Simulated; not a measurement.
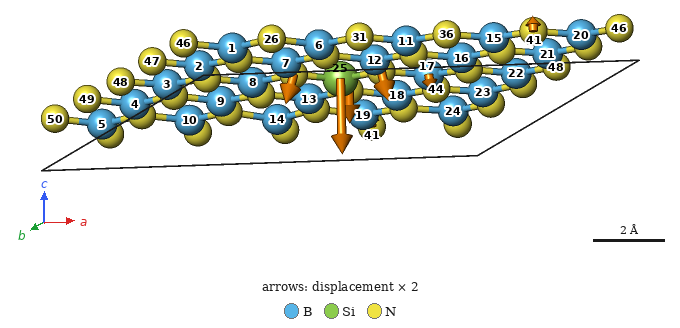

This is a relaxation of a slab of composition B24SiN25. The starting structure is drawn; orange arrows show the displacements, 2 times their true length.

The picture is a ball-and-stick view of the cell of the calculation, outlined in the plane, without the vacuum (origin shifted), seen from a free direction.

Method: DFT, PBEsol, PAW, plane waves. (plane-wave cutoff 420 eV; k-point mesh 1 × 1 × 1; collinear spin; atoms relaxed in a fixed cell; force threshold 0.03 eV/Å; at most 80 steps)

> Which element moves most?

Silicon: up to 1.11 Å, against 0.48 Å for nitrogen.

> What happened in the run?

The largest move relative to the layer's centre is that of the Si atom, 1.11 Å along the normal (−c). By element the largest moves are Si 1.11 Å, N 0.48 Å, B 0.23 Å. The cell doesn't change. Some distances before and after: N–Si 1.433 → 1.710 Å, N–Si 1.478 → 1.711 Å, B–N 1.367 → 1.445 Å, B–N 1.508 → 1.440 Å. Bond angles that change, for instance: N–Si–N 122.2° → 106.2°, N–Si–N 119.5° → 106.2°, N–Si–N 118.4° → 106.2°. The energy falls by 6.372 eV per cell of the calculation in 9 accepted moves (10 points after the start). Largest force component: 14 eV/Å at the start, 0.011 eV/Å at the end. The line search rejected the trial step at point 5 of the run. The run took 44 s on 1 × NVIDIA H100 80GB HBM3 with 2 threads of AMD EPYC 7R13 Processor, peak memory 1.6 GiB.
